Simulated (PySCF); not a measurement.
## NMR shielding calculation of C$_{9}$H$_{15}$NSi

C$_{9}$H$_{15}$NSi, SMILES Cc1ccc([Si](C)(C)C)cn1, computed with GIAO KT2/6-31G* NMR shielding, non-relativistic, gas phase (PySCF 2.14.0).

The geometry comes from this level: GFN2-xTB. Figures and captions count atoms from 1; the log counts them from 0 in places.

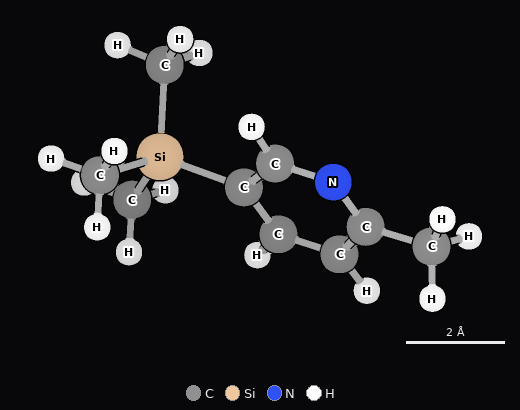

Figure 1. The structure (ball-and-stick view, seen at a tilt). Bond lengths as drawn: C–C 1.38 to 1.50 Å, C–H 1.08 to 1.09 Å, C–N 1.32 to 1.33 Å and C–Si 1.90 to 1.91 Å.

**Input file**
```
{"job": {"xc": "KT2", "basis": "6-31G*", "kind": "nmr", "pop": false}, "charge": 0, "multiplicity": 1}
C      4.352760     0.040209    -0.564903
C      2.865011     0.002867    -0.403196
C      2.058663    -0.730326    -1.270056
C      0.690994    -0.728299    -1.072713
C      0.136867    -0.000938    -0.021133
Si    -1.726321     0.064722     0.330545
C     -2.042063    -0.616320     2.084997
C     -2.666144    -0.991611    -0.948556
C     -2.306302     1.879179     0.218966
C      1.043144     0.691911     0.777519
N      2.351129     0.699395     0.601733
H      4.766406    -0.964314    -0.490497
H      4.617321     0.442214    -1.541730
H      4.787024     0.665085     0.209601
H      2.503666    -1.289159    -2.080680
H      0.050051    -1.291865    -1.735673
H     -1.697848    -1.641883     2.181749
H     -1.523851    -0.026650     2.835012
H     -3.100161    -0.600229     2.328480
H     -2.504180    -0.632095    -1.960273
H     -3.734952    -0.963000    -0.761024
H     -2.357662    -2.032073    -0.911756
H     -3.371454     1.964074     0.411893
H     -1.790994     2.502099     0.943588
H     -2.115835     2.298107    -0.764747
H      0.693685     1.281513     1.616125
```

The first line tells a small driver script what to run in PySCF; the rest is the geometry in Å.

Hardware: 1 CPU thread, shared host.

Launched with:
```bash
OMP_NUM_THREADS=1 python <driver script> task.json out
```

**Output**
```
coarse grid: 21760 points
cycle   1  E = -705.9833142825  dE =  1.123e+00  |g| = 7.947e-01  |ddm| = 4.821e+00
cycle   2  E = -705.8434824919  dE =  1.398e-01  |g| = 1.061e+00  |ddm| = 2.076e+00
cycle   3  E = -706.1564083455  dE = -3.129e-01  |g| = 1.257e-01  |ddm| = 1.248e+00
cycle   4  E = -706.1595902171  dE = -3.182e-03  |g| = 5.600e-02  |ddm| = 1.702e-01
cycle   5  E = -706.1602973831  dE = -7.072e-04  |g| = 2.067e-02  |ddm| = 8.201e-02
cycle   6  E = -706.1604173778  dE = -1.200e-04  |g| = 6.471e-03  |ddm| = 3.106e-02
cycle   7  E = -706.1604284441  dE = -1.107e-05  |g| = 1.712e-03  |ddm| = 8.170e-03
cycle   8  E = -706.1604292450  dE = -8.009e-07  |g| = 4.471e-04  |ddm| = 2.418e-03
final grid: 204376 points
cycle   9  E = -705.9474329564  dE = -1.857e-04  |g| = 1.198e-02  |ddm| = 6.467e-02
cycle  10  E = -705.9473999048  dE =  3.305e-05  |g| = 1.637e-02  |ddm| = 3.075e-02
cycle  11  E = -705.9474717054  dE = -7.180e-05  |g| = 2.141e-03  |ddm| = 1.835e-02
cycle  12  E = -705.9474726903  dE = -9.849e-07  |g| = 6.627e-04  |ddm| = 2.790e-03
cycle  13  E = -705.9474727891  dE = -9.875e-08  |g| = 2.359e-04  |ddm| = 9.376e-04
cycle  14  E = -705.9474728055  dE = -1.640e-08  |g| = 4.794e-05  |ddm| = 3.227e-04
cycle  15  E = -705.9474728061  dE = -5.750e-10  |g| = 1.929e-05  |ddm| = 6.832e-05
```

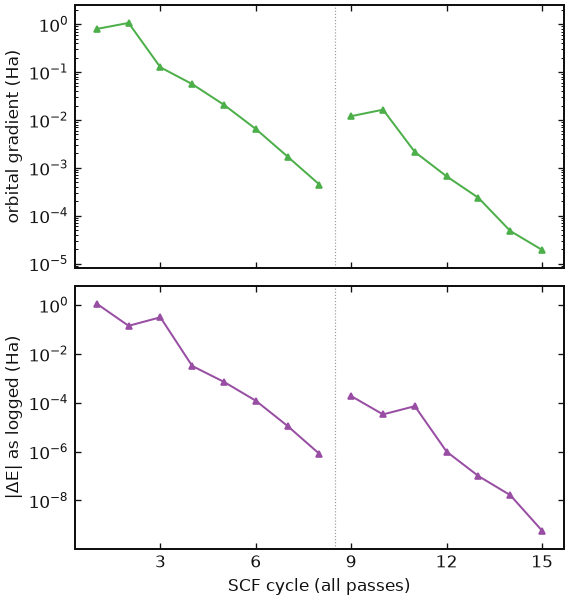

Figure 2. Convergence of the self-consistent field: orbital gradient and size of the energy change against the SCF cycle. The dotted line marks the change from a coarse to the final integration grid. The first 8 cycles use a coarse grid, the final grid takes over at cycle 9, and the field converges after 15 cycles in all.

```
converged SCF energy = -705.9474728061

GIAO shielding tensors (ppm)
atom      isotropic    diamagn.    paramagn.     s11        s22        s33       span
  0 C      170.097     254.237     -84.140    147.098    166.135    197.058     49.960
  1 C       54.034     253.427    -199.393    -25.240     31.511    155.831    181.071
  2 C       87.215     258.520    -171.305      0.328     84.111    177.207    176.879
  3 C       71.685     261.775    -190.090    -23.996     58.214    180.836    204.832
  4 C       79.912     259.640    -179.728      7.594     37.787    194.355    186.761
  5 Si     403.814     884.789    -480.975    392.601    400.658    418.181     25.580
  6 C      193.667     252.869     -59.203    189.226    192.405    199.369     10.142
  7 C      197.320     252.994     -55.674    194.094    197.145    200.723      6.629
  8 C      193.675     252.865     -59.190    189.229    192.424    199.373     10.143
  9 C       58.391     262.507    -204.116    -32.163     58.599    148.737    180.900
 10 N      -21.536     334.109    -355.645   -248.830    -94.106    278.329    527.159
 11 H       29.789      28.977       0.812     25.647     29.206     34.513      8.866
 12 H       29.788      28.977       0.811     25.646     29.205     34.513      8.867
 13 H       30.196      28.460       1.736     26.223     29.452     34.912      8.689
 14 H       25.477      31.116      -5.639     21.510     24.706     30.215      8.705
 15 H       25.022      34.988      -9.966     19.989     23.773     31.305     11.316
 16 H       32.256      32.193       0.062     28.253     30.114     38.400     10.148
 17 H       32.019      32.382      -0.364     27.344     30.243     38.469     11.125
 18 H       32.201      30.283       1.918     27.904     29.682     39.016     11.112
 19 H       32.090      32.327      -0.238     28.152     29.517     38.600     10.448
 20 H       32.224      30.276       1.948     27.661     30.132     38.879     11.218
 21 H       32.091      32.325      -0.234     28.162     29.510     38.601     10.439
 22 H       32.202      30.284       1.918     27.905     29.682     39.020     11.115
 23 H       32.021      32.382      -0.361     27.345     30.246     38.472     11.126
 24 H       32.259      32.192       0.066     28.255     30.117     38.405     10.150
 25 H       23.815      35.348     -11.533     18.565     22.814     30.066     11.502
```

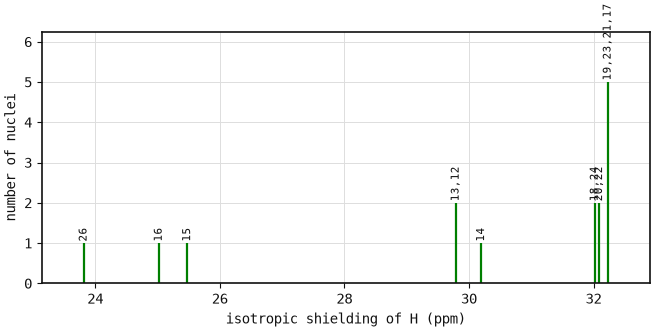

Figure 3. Isotropic shieldings of the hydrogen nuclei in this fixed geometry, labelled by atom number; shielding grows to the right, so chemical shift grows to the left. The least shielded is H26 (23.8 ppm), the most shielded H25 (32.3 ppm).

**Key numbers**

| quantity | value |
| --- | --- |
| outcome | converged |
| total energy | −705.947473 hartree |
| HOMO | −5.45 eV |
| LUMO | −1.07 eV |
| dipole moment | 1.81 D |
| isotropic shielding, C | 54.0 to 197.3 ppm |
| isotropic shielding, Si | 403.8 ppm |
| isotropic shielding, N | −21.5 ppm |
| isotropic shielding, H | 23.8 to 32.3 ppm |
| wall time | 52 s |
| peak memory | 0.84 GiB |

Hardware: one thread of Arm Neoverse V2. The machine was shared with other jobs.
